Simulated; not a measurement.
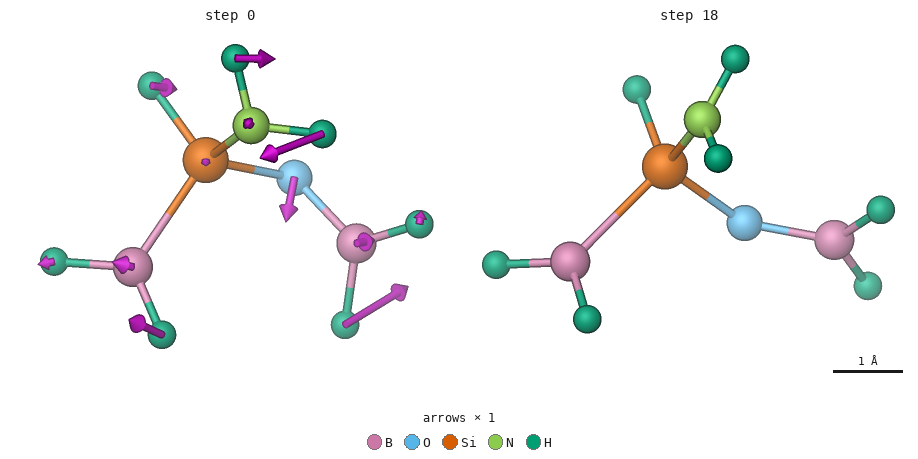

The structure of B₂SiNH₇O before (left) and after (right) a relaxation, at one scale. The purple arrows give the displacements, at their true length.

The picture is a ball-and-stick view, seen at a tilt.

The run was meant to prepare an end point of a later path (inversion) calculation, from a guessed geometry; whether the relaxed structure still is that end point isn't judged here.

These are results of RKS BHLYP/def2-SVP, not measurements.

Input
```yaml
crystal:
  periodic: [false, false, false]
  atoms:
    - { symbol: B, position_ang: [0.3066, 1.5911, 1.1503] }
    - { symbol: O, position_ang: [-0.6781, 0.5588, 1.4834] }
    - { symbol: Si, position_ang: [-0.494, -0.6915, 0.3032] }
    - { symbol: B, position_ang: [-0.968, -0.1212, -1.4585] }
    - { symbol: "N", position_ang: [1.247, -1.2505, 0.2526] }
    - { symbol: H, position_ang: [1.3411, 1.671, 1.6096] }
    - { symbol: H, position_ang: [-0.0597, 2.5148, 0.4287] }
    - { symbol: H, position_ang: [-1.2629, -1.8149, 0.7086] }
    - { symbol: H, position_ang: [-1.9238, -0.6816, -1.9502] }
    - { symbol: H, position_ang: [-0.5024, 0.7728, -1.9696] }
    - { symbol: H, position_ang: [1.26089, -2.17937, 0.66468] }
    - { symbol: H, position_ang: [1.81582, -0.59109, 0.83611] }
basis:
  gaussian: { orbitals: def2-SVP }
hamiltonian:
  xc: { name: BHLYP }
relax:
  f_tol: 0.015
  max_steps: 40
output:
  orbitals: {}
```

Run as
```bash
dft run input.yaml --threads 2 --pin off --max-ram 3072MiB --backend cpu --events-out ev --progress --plain --runs-dir out
```

Q: Describe what moved and what it gained.

A: Over 17 accepted moves (18 points after the start) the energy falls by 36.1 kcal/mol. The largest force component goes from 4.6 to 0.011 eV/Å. The line search rejected the trial step at point 10 of the run, counted from 0. The atom that moves furthest after the best rigid fit is H7 (1.45 Å). Largest moves by element: H 1.45 Å, O 0.72 Å, B 0.43 Å, N 0.18 Å, Si 0.10 Å. Among the contacts that change: B1–O2 1.465 → 1.335 Å, Si3–N5 1.829 → 1.713 Å, Si3–B4 1.911 → 2.009 Å, B1–H6 1.135 → 1.207 Å. Among the angles between lasting bonds that change: B1–O2–Si3 106.4° → 138.7°, Si3–N5–H11 106.3° → 122.2°, Si3–N5–H12 108.0° → 121.7°. Among other motions, groups turn about B1–O2 by about 90°, O2–Si3 by about 60°. The run took 46 s on 2 threads of Intel(R) Xeon(R) Platinum 8488C (Sapphire Rapids), with other jobs on the host, peak memory 0.25 GiB.
